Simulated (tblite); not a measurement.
**CH$_{11}$B$_{2}$NP$_{2}$: molecular dynamics**

System: CH$_{11}$B$_{2}$NP$_{2}$.
Method: GFN2-xTB Langevin dynamics, gas phase (tblite 0.8.0).

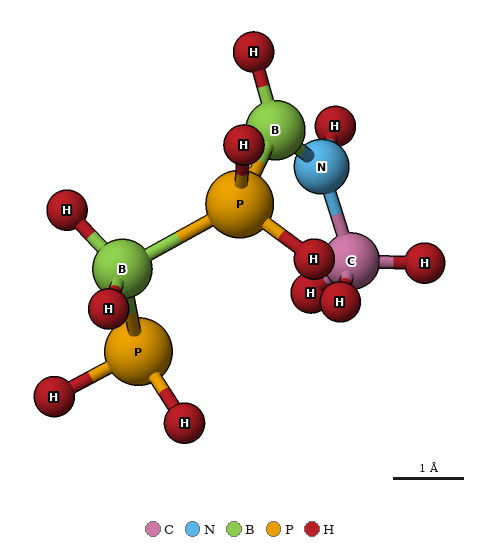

*The input geometry (ball-and-stick view, seen at a tilt).*

Bond lengths as drawn: B–H 1.17 to 1.19 Å, B–N 1.37 Å, B–P 1.90 to 1.98 Å, C–H 1.09 Å, C–N 1.45 Å, H–N 1.01 Å and H–P 1.38 to 1.39 Å.

## The input
```
{"job": {"kind": "md", "xc": "GFN2-xTB", "basis": "xTB", "temperature": 200, "steps": 2000, "every": 50}, "charge": 0, "multiplicity": 1}
C      2.114466    -0.414021    -0.235453
N      1.764995     0.988843    -0.229018
B      0.642215     1.590194     0.276412
P     -1.104841    -1.372754    -1.251987
B     -2.110236    -0.153901    -0.052116
P     -0.742353     0.592755     1.102205
H      1.399445    -0.976997     0.363945
H      2.082892    -0.811546    -1.252142
H      3.118538    -0.559778     0.170184
H      2.451940     1.541860    -0.724036
H      0.498940     2.746828     0.151561
H     -1.051069    -2.469870    -0.399134
H     -2.201784    -1.886611    -1.918237
H     -2.923288    -0.702598     0.617076
H     -2.517512     0.774432    -0.683543
H     -1.262418     1.438347     2.071910
H     -0.166929    -0.313151     1.982466
```

The first line tells a small driver script what to run in tblite; the rest is the geometry in Å.

Launched with:
```bash
OMP_NUM_THREADS=1 python <driver script> task.json out
```

## Output
```
t/fs     T/K      E/eV
    0.0   172.7   -495.10692
   25.0   140.6   -494.71356
   50.0   189.1   -494.62534
   75.0   199.3   -494.60940
  100.0   174.5   -494.58273
  125.0   240.6   -494.72797
  150.0   224.7   -494.65849
  175.0   190.8   -494.61661
  200.0   261.1   -494.73376
  225.0   256.2   -494.81477
  250.0   181.7   -494.58482
  275.0   214.8   -494.71573
  300.0   244.1   -494.66322
  325.0   172.7   -494.47594
  350.0   248.0   -494.61846
  375.0   213.1   -494.67694
  400.0   188.9   -494.71582
  425.0   246.6   -494.73157
  450.0   144.1   -494.48109
  475.0   304.1   -494.55675
  500.0   305.4   -494.39937
  525.0   264.4   -494.43615
  550.0   475.3   -494.51285
  575.0   386.2   -494.49717
  600.0   388.3   -494.44841
  625.0   359.6   -494.41135
  650.0   336.4   -494.43278
  675.0   305.5   -494.45391
  700.0   295.4   -494.49904
  725.0   327.5   -494.67557
  750.0   295.4   -494.60859
  775.0   233.2   -494.68709
  800.0   236.9   -494.64184
  825.0   239.6   -494.60305
  850.0   243.1   -494.49485
  875.0   279.5   -494.59280
  900.0   265.1   -494.71286
  925.0   161.5   -494.62190
  950.0   187.7   -494.65294
  975.0   233.7   -494.70381
 1000.0   252.9   -494.69322
```

## Trajectory as extended XYZ (Å, eV, eV/Å), 13 of the 41 frames kept, from step=0 to step=40
```
17
Properties=species:S:1:pos:R:3:forces:R:3 step=0 time_fs=0.0 energy=-495.10692 temperature=172.7
C     2.1145   -0.4140   -0.2355   -0.0024  -0.0071   0.0015
N     1.7650    0.9888   -0.2290   -0.0050   0.0020   0.0027
B     0.6422    1.5902    0.2764    0.0081  -0.0021   0.0031
P    -1.1048   -1.3728   -1.2520   -0.0050   0.0049  -0.0023
B    -2.1102   -0.1539   -0.0521    0.0053  -0.0067  -0.0027
P    -0.7424    0.5928    1.1022    0.0021   0.0012  -0.0054
H     1.3994   -0.9770    0.3639   -0.0012   0.0015  -0.0094
H     2.0829   -0.8115   -1.2521    0.0054   0.0063  -0.0002
H     3.1185   -0.5598    0.1702   -0.0014   0.0019   0.0066
H     2.4519    1.5419   -0.7240    0.0008   0.0035  -0.0035
H     0.4989    2.7468    0.1516   -0.0010  -0.0034  -0.0007
H    -1.0511   -2.4699   -0.3991   -0.0055  -0.0043   0.0027
H    -2.2018   -1.8866   -1.9182    0.0022   0.0010   0.0057
H    -2.9233   -0.7026    0.6171   -0.0051   0.0000   0.0015
H    -2.5175    0.7744   -0.6835   -0.0008   0.0014  -0.0028
H    -1.2624    1.4383    2.0719   -0.0003  -0.0009   0.0006
H    -0.1669   -0.3132    1.9825    0.0039   0.0009   0.0025
17
Properties=species:S:1:pos:R:3:forces:R:3 step=3 time_fs=75.0 energy=-494.60940 temperature=199.3
C     2.1930   -0.4287   -0.1917    1.1988  -0.1599  -1.6941
N     1.7676    0.9474   -0.1484   -0.4756   0.0913  -0.0779
B     0.6327    1.5460    0.3813    1.0325   0.6418  -0.7449
P    -1.1665   -1.3551   -1.3849    1.1176   0.3157   0.8635
B    -2.0516   -0.1150   -0.0870    0.2522  -1.0101   0.7252
P    -0.7385    0.6091    1.1641   -0.5308  -1.0334   0.8473
H     1.3697   -1.0894   -0.2377   -1.0039  -0.7098   0.9534
H     2.6906   -0.7385   -1.1599   -0.3046   0.9994   0.3597
H     2.9883   -0.6269    0.5115   -0.2492  -0.2264   0.7920
H     2.3867    1.5147   -0.6945    0.2661   0.3650  -0.0660
H     0.5047    2.7087    0.1643    0.0145  -0.2883   0.1679
H    -1.0743   -2.4734   -0.4823   -0.4169   0.4672  -0.7147
H    -2.3021   -1.6746   -2.0546   -0.5455  -0.4983   0.0095
H    -2.7864   -0.7959    0.5976   -0.0329   0.5276  -0.2675
H    -2.4415    0.8486   -0.5936   -0.5732   0.4627  -0.4846
H    -1.3806    1.3637    2.1961    0.5101  -0.3902  -0.5592
H    -0.1492   -0.4071    1.9498   -0.2593   0.4456  -0.1096
17
Properties=species:S:1:pos:R:3:forces:R:3 step=7 time_fs=175.0 energy=-494.61661 temperature=190.8
C     2.2570   -0.5050   -0.2393    0.3806  -0.1250  -1.3763
N     1.9758    0.8693    0.0972   -0.8773   0.0269   0.8096
B     0.8330    1.4649    0.6358    1.4757   0.5544  -1.2908
P    -1.3182   -1.2017   -1.3648    0.2728  -1.1828   0.6209
B    -2.2237   -0.0209   -0.1310   -0.7795  -0.0098   0.5782
P    -0.7128    0.5247    0.9821   -0.7820  -0.3113   0.2354
H     1.6353   -1.2860    0.1775   -0.6192   0.3215   0.0801
H     2.2115   -0.5451   -1.3634   -0.0261  -0.4237   0.8271
H     3.2717   -0.7646    0.0543    0.2635   0.0813   0.0366
H     2.7787    1.3930   -0.2039   -0.0171   0.5195   0.1196
H     0.8144    2.6583    0.6722    0.0224  -0.4513   0.1776
H    -1.5496   -2.3676   -0.5967    0.5426   0.2860  -0.0992
H    -2.3377   -1.6532   -2.1385   -0.5209   0.2437  -0.5329
H    -3.1633   -0.3835    0.5593    0.7858  -0.3525  -0.0863
H    -2.6098    0.8896   -0.7081   -0.1123   1.2496  -0.7045
H    -1.0987    1.1566    2.1471   -0.1739  -0.0862   0.2163
H    -0.2784   -0.6521    1.5184    0.1648  -0.3402   0.3885
17
Properties=species:S:1:pos:R:3:forces:R:3 step=10 time_fs=250.0 energy=-494.58482 temperature=181.7
C     2.0299   -0.5955   -0.3253   -0.3356   0.0854   1.2005
N     1.7785    0.8009   -0.0702    0.7621   1.3145  -0.7825
B     0.7587    1.5330    0.5119    0.3952  -0.8538  -0.4246
P    -1.1993   -1.1922   -1.4395    1.0183   0.2629   1.2917
B    -2.0773    0.0843   -0.1065    1.6289   0.4502  -1.2142
P    -0.6791    0.5265    1.1994   -0.3217  -0.1967  -0.6358
H     1.1938   -1.1130    0.1642    0.2922  -0.4143  -0.6152
H     2.1230   -0.8062   -1.3927   -0.2113  -0.0361   0.2590
H     2.9521   -0.8588    0.2087    0.0168  -0.2259  -0.2700
H     2.5322    1.3412   -0.5163   -0.4637  -0.1324   0.2446
H     0.7833    2.6854    0.3528   -0.1238   0.1464   0.3260
H    -1.1460   -2.1594   -0.3697   -0.2520   0.0084  -1.0291
H    -2.3364   -1.5816   -2.0874   -0.4752  -0.3789   0.2205
H    -2.8263   -0.5482    0.4261   -1.6079  -0.6736   0.9398
H    -2.3607    1.0215   -0.7549   -0.3112   0.4327   0.2382
H    -1.1059    0.9848    2.4269   -0.0640   0.2158   0.0904
H    -0.1555   -0.6625    1.6687    0.0529  -0.0048   0.1608
17
Properties=species:S:1:pos:R:3:forces:R:3 step=13 time_fs=325.0 energy=-494.47594 temperature=172.7
C     2.2008   -0.4782   -0.4540    0.1742  -0.2889   0.3955
N     1.7413    0.8665   -0.1847    1.7422   0.0452  -0.3993
B     0.6806    1.4840    0.3993   -0.3207   0.0710   0.1419
P    -1.1116   -1.1806   -1.3780   -0.8682  -0.6474   0.0101
B    -2.1134   -0.2198    0.0614   -1.0730   0.0679  -0.7052
P    -0.7781    0.5455    1.2395    0.2282  -0.3808   0.6543
H     1.3437   -1.1369   -0.3505    0.2067  -0.4291   0.2962
H     2.5414   -0.5527   -1.4894   -0.0565   0.0613  -0.0088
H     3.0951   -0.7384    0.1924   -1.1346   0.1019  -0.4163
H     2.5355    1.4407   -0.4810   -0.6101   0.2981   0.0826
H     0.7670    2.6489    0.3587   -0.3841   0.1610   0.2346
H    -1.3143   -2.4775   -0.9031    0.4598   0.0549   0.2339
H    -2.2460   -1.4505   -2.1615    0.3285   0.4780  -0.0174
H    -3.1514   -0.7590    0.3935    1.0285  -0.3344   0.6977
H    -2.5952    0.7189   -0.5023    0.5193   0.6796  -0.1564
H    -1.2728    1.3521    2.2902    0.1129  -0.0192  -0.5158
H    -0.0619   -0.2773    2.1650   -0.3531   0.0809  -0.5277
17
Properties=species:S:1:pos:R:3:forces:R:3 step=17 time_fs=425.0 energy=-494.73157 temperature=246.6
C     2.1505   -0.2279   -0.2777   -0.5656  -0.4178  -0.6362
N     1.8278    1.1659    0.0203   -0.6234  -1.6931   0.1972
B     0.6790    1.6125    0.6134    0.0162   0.0882  -0.3606
P    -1.2601   -1.2933   -1.5114   -0.6580   1.1692   0.2222
B    -2.0995   -0.1370   -0.0039    0.7119  -0.1784  -1.0655
P    -0.6476    0.3470    1.1241    0.1280   0.4369   0.3159
H     1.3836   -0.9733    0.0830    0.4516   0.9904  -0.5788
H     2.2679   -0.3068   -1.3970   -0.1498  -0.2491   1.0863
H     3.0696   -0.5146    0.2118    0.4958  -0.0037   0.0106
H     2.5222    1.7144   -0.4169    0.5441   0.9526  -0.2015
H     0.5030    2.7688    0.5943   -0.2039   0.0054   0.3144
H    -1.1083   -2.3435   -0.6420   -0.3016  -0.6283  -0.0458
H    -2.5584   -1.5523   -2.0054    0.6235  -0.4199   0.2818
H    -2.7854   -0.7945    0.6700   -0.5262  -0.2288   0.1275
H    -2.5326    0.8500   -0.5092   -0.0485  -0.0178   0.1733
H    -1.2595    0.8733    2.2472    0.1290   0.1140   0.1778
H    -0.0433   -0.7243    1.7733   -0.0231   0.0802  -0.0184
17
Properties=species:S:1:pos:R:3:forces:R:3 step=20 time_fs=500.0 energy=-494.39937 temperature=305.4
C     2.3691    0.0631   -0.4859   -1.8193  -2.3449   0.3949
N     1.8179    1.2277    0.1301    3.1485   0.8051  -0.5977
B     0.6943    1.3634    0.8405   -1.1219   1.7478   1.2746
P    -1.2075   -1.2505   -1.4322   -0.0260  -0.5092  -0.3183
B    -2.1974   -0.0359   -0.2195   -1.8697  -0.2373   0.1690
P    -0.7592    0.2096    1.0958   -0.5123  -0.4180   0.0374
H     1.5265   -0.7186   -0.4955    1.0534   0.5931   0.2001
H     2.5762    0.1710   -1.5270    0.5556   0.4680  -0.6149
H     3.2263   -0.3428    0.0794   -0.2637   0.2128  -0.3425
H     2.6163    1.9257    0.1113   -1.6442  -0.4642   0.2086
H     0.5052    2.4406    1.3872    0.1437  -0.6451  -0.4242
H    -1.1043   -2.4505   -0.6866   -0.1909   0.4061  -0.0253
H    -2.1709   -1.8287   -2.2932    0.2246   0.4000   0.4714
H    -3.1923   -0.4808    0.4288    1.0971  -0.1169  -0.4265
H    -2.7133    0.8873   -0.8608    1.1498  -0.2221   0.5120
H    -1.1940    0.5690    2.3919    0.1248  -0.1350  -0.4304
H    -0.3298   -1.0938    1.4227   -0.0497   0.4598  -0.0880
17
Properties=species:S:1:pos:R:3:forces:R:3 step=23 time_fs=575.0 energy=-494.49717 temperature=386.2
C     2.0018    0.0571   -0.6418    0.4355   0.2306   0.3039
N     1.9541    1.0441    0.4332   -2.0285  -0.5933   0.4737
B     0.8224    1.2538    1.2618    0.9257  -0.4646  -1.2688
P    -1.2341   -1.2625   -1.4839   -0.0714  -1.2229  -1.3652
B    -1.7892    0.3464   -0.5319    1.2097  -0.2532  -0.7286
P    -0.8350    0.1548    1.1095    1.0622   0.8970   1.0005
H     1.0291   -0.3856   -0.7525   -0.6071   0.0241  -0.2704
H     2.3189    0.5217   -1.5806   -0.0515  -0.0970   0.1551
H     2.6440   -0.7939   -0.4185    0.4864   0.1495   0.1243
H     2.7516    1.6545    0.4962    0.1103  -0.0564  -0.0628
H     0.9473    2.2143    1.8864   -0.4015   0.2056   0.6249
H    -2.3630   -2.1026   -1.3585    0.3411   0.3559   0.1034
H    -1.5863   -1.0013   -2.8631    0.1848   0.0570   1.0356
H    -2.8959    0.2433   -0.3641   -1.6246   0.5899   0.2323
H    -1.2271    1.2102   -1.1269   -0.4567   0.4508   0.0809
H    -1.6423    0.3768    2.2752    0.6505  -0.1241  -0.5233
H    -0.3687   -1.1104    1.4192   -0.1650  -0.1490   0.0846
17
Properties=species:S:1:pos:R:3:forces:R:3 step=27 time_fs=675.0 energy=-494.45391 temperature=305.5
C     2.0332   -0.1651   -0.3587   -0.5021  -0.4422   0.1438
N     1.8518    0.7742    0.7264    0.6528   1.7786  -0.1028
B     0.7199    1.0754    1.4761   -0.0140  -0.4689  -1.3286
P    -1.2085   -1.2204   -1.5483   -0.5259  -0.8430  -0.3029
B    -1.4371    0.5987   -0.8807   -0.5883   0.8330  -0.4740
P    -0.9072    0.2743    0.9846   -1.4778   0.0892   0.2481
H     1.2827   -0.9382   -0.1864   -0.0871  -0.1490  -0.4150
H     1.9382    0.2254   -1.3932   -0.3093   0.2580   0.7363
H     3.0020   -0.6370   -0.3346    0.5161  -0.1178   0.3051
H     2.6036    1.4947    0.7255   -0.5438  -0.8286   0.1508
H     0.5005    2.0613    2.0233    0.6318   0.4816   0.5823
H    -2.5112   -1.7247   -1.4237    0.2617   0.1307   0.3702
H    -1.4425   -1.2406   -2.9201    0.2433   0.4710   0.0310
H    -2.5072    1.1986   -1.0115    0.4526  -0.7991   0.3986
H    -0.6162    1.3023   -1.3768    0.4000   0.0017   0.0677
H    -1.9348    0.8220    1.8681    0.9582  -0.6153  -0.4494
H    -1.0014   -1.0753    1.3258   -0.0683   0.2202   0.0388
17
Properties=species:S:1:pos:R:3:forces:R:3 step=30 time_fs=750.0 energy=-494.60859 temperature=295.4
C     2.1755   -0.3883   -0.0451    0.1058   0.2905   1.5134
N     1.9428    0.8966    0.7356   -1.4692  -1.7522  -1.1208
B     0.6996    1.3074    1.1900    0.2714  -0.2779   0.0439
P    -1.0746   -1.1377   -1.7114   -0.0688  -0.6853  -0.8903
B    -1.8998    0.3013   -0.7103    0.2318   0.2360   0.3209
P    -0.9606    0.3047    0.9851    0.1629   0.4559   0.5983
H     1.5416   -0.5182   -0.9534    0.3087   0.2944   0.8691
H     3.2319   -0.3086   -0.3101   -0.2043  -0.5448  -0.2631
H     2.0287   -1.2819    0.6713    0.1345   1.2631  -1.1471
H     2.7792    1.4447    0.7548    0.0474   0.2742   0.1974
H     0.6290    2.3251    1.7536   -0.0538   0.1880   0.0229
H    -1.8678   -2.2385   -1.3186    0.3018   0.4013   0.2534
H    -1.9357   -0.9992   -2.7941    0.3163   0.0588  -0.1058
H    -2.9987   -0.0424   -0.4871   -0.4831   0.4041   0.0920
H    -1.6566    1.4058   -1.1521   -0.2921  -0.4540  -0.0654
H    -1.8777    0.8504    1.9474    0.7670  -0.3595  -0.3288
H    -0.7686   -0.9564    1.5545   -0.0765   0.2076   0.0101
17
Properties=species:S:1:pos:R:3:forces:R:3 step=33 time_fs=825.0 energy=-494.60305 temperature=239.6
C     2.0568   -0.2532    0.2162    0.4382  -1.3079  -0.5342
N     1.7949    1.0755    0.6168   -0.3462   0.1058   1.1654
B     0.5363    1.4650    0.9583   -0.7336   1.4462   0.8125
P    -0.8501   -1.1561   -1.7677    0.4893   0.2542   0.7329
B    -2.0600   -0.0761   -0.5434   -0.8388  -1.3421  -0.2835
P    -0.9660    0.2940    0.9718    0.3019  -0.3556   1.2226
H     2.6278   -0.1719   -0.6967    0.4185  -0.5352  -0.4012
H     2.5917   -0.9033    0.9473   -0.1115   0.6837  -0.2287
H     1.1208   -0.7605   -0.0165   -0.0142  -0.0728  -0.1755
H     2.6523    1.5579    0.8341   -0.0807   0.4457  -0.1046
H     0.2766    2.5402    1.4661    0.4733  -0.5507  -0.5834
H    -0.9521   -2.4560   -1.1946   -0.3446   0.5397  -0.3629
H    -1.7361   -1.3095   -2.7960   -0.3325  -0.3622  -0.0739
H    -3.1317   -0.7213   -0.3001    1.2145   0.8409  -0.0360
H    -2.1768    0.9934   -1.0219   -0.2628   0.2411  -0.2474
H    -1.6633    0.8488    2.0973    0.2404  -0.3523  -0.6067
H    -0.3859   -0.7950    1.6966   -0.5112   0.3215  -0.2954
17
Properties=species:S:1:pos:R:3:forces:R:3 step=37 time_fs=925.0 energy=-494.62190 temperature=161.5
C     2.2666   -0.2553    0.4368   -1.2320  -1.3311   2.3244
N     1.6213    1.0192    0.6631    1.6955   0.2699  -1.2667
B     0.3088    1.3403    0.7904    0.5611   0.9131   0.2328
P    -0.7333   -0.7658   -1.8483    0.0671  -0.9200  -0.2634
B    -2.1285   -0.2775   -0.5710   -0.6931   0.3167   0.3652
P    -1.0020    0.0536    1.0191   -0.9647  -0.1037   0.9404
H     3.2870   -0.2326    0.1847    1.1880   0.6290  -0.3898
H     2.2297   -0.7522    1.4651    0.0493  -0.0682  -1.1505
H     1.7851   -0.9061   -0.2927   -0.4439   0.1871   0.0302
H     2.3274    1.7444    0.5265   -0.4941  -0.0160   0.1549
H     0.1496    2.5128    0.8661   -0.5344  -0.3389   0.0027
H    -0.8242   -2.1678   -1.6602    0.2590   0.4690   0.0778
H    -1.4566   -0.9323   -3.0216   -0.0839   0.2647   0.0824
H    -2.9045   -1.1707   -0.2694    0.2800   0.6006  -0.3356
H    -2.6037    0.8430   -0.8577    0.3349  -0.9231   0.3395
H    -1.6515    0.6497    2.1499    0.0412  -0.4095  -0.6083
H    -0.5090   -1.0460    1.7796   -0.0302   0.4605  -0.5360
17
Properties=species:S:1:pos:R:3:forces:R:3 step=40 time_fs=1000.0 energy=-494.69322 temperature=252.9
C     2.2033   -0.2230    0.5227    1.0058  -1.9316  -1.0014
N     1.5465    1.0119    0.5746   -0.1871   2.6895   0.3023
B     0.2510    1.4169    0.8821    1.1106  -1.1425  -0.1375
P    -0.7158   -0.7892   -1.9775   -0.2648  -0.2759  -0.0544
B    -1.9739   -0.2582   -0.5080   -0.6622  -0.2610  -0.3855
P    -0.9836    0.0069    1.1218    0.3819  -0.0880   0.2706
H     3.3141   -0.1181    0.4716   -0.7133   0.1525   0.0367
H     2.0255   -0.8571    1.4071   -0.3287   0.0485  -0.4665
H     1.8999   -0.7080   -0.4518    0.2040  -0.2235   1.0138
H     2.2220    1.7304    0.2978   -0.5480  -0.0030   0.1745
H     0.0005    2.5432    0.9028   -0.2234   0.2617  -0.0394
H    -1.2395   -2.1006   -2.1475    0.2195   0.6550  -0.1305
H    -1.4258   -0.2227   -3.0621    0.1232  -0.4061   0.4467
H    -2.8359   -1.1007   -0.3404    0.3683   0.4151  -0.0151
H    -2.4119    0.8479   -0.7489    0.1520  -0.2942   0.1876
H    -1.8173    0.4433    2.1327   -0.0607  -0.1882   0.1663
H    -0.2858   -1.0486    1.8082   -0.5771   0.5916  -0.3682
```

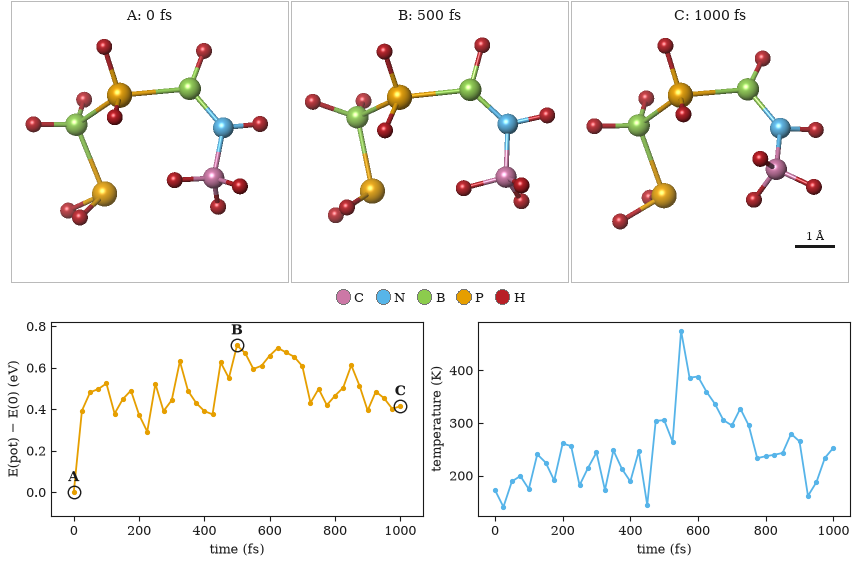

*Frames of the molecular dynamics (ball-and-stick, seen at a tilt) above the curves, on which the letters mark them.*

The trajectory kept here has 41 frames over 1000 fs. The temperature starts at 173 K, ranges from 141 to 475 K and averages 289 K over the second half. The potential energy ends 0.414 eV above its first value. After an unweighted best fit of the last frame on the first, the root-mean-square displacement is 0.94 Å, and H8 has moved furthest (2.39 Å).

## Results in brief

```csv
quantity,value
outcome,finished
mean temperature over the second half,289 K
trajectory,"41 frames kept, 1000 fs"
hardware,"1 CPU thread, shared host"
wall time,44 s
peak memory,0.19 GiB
```
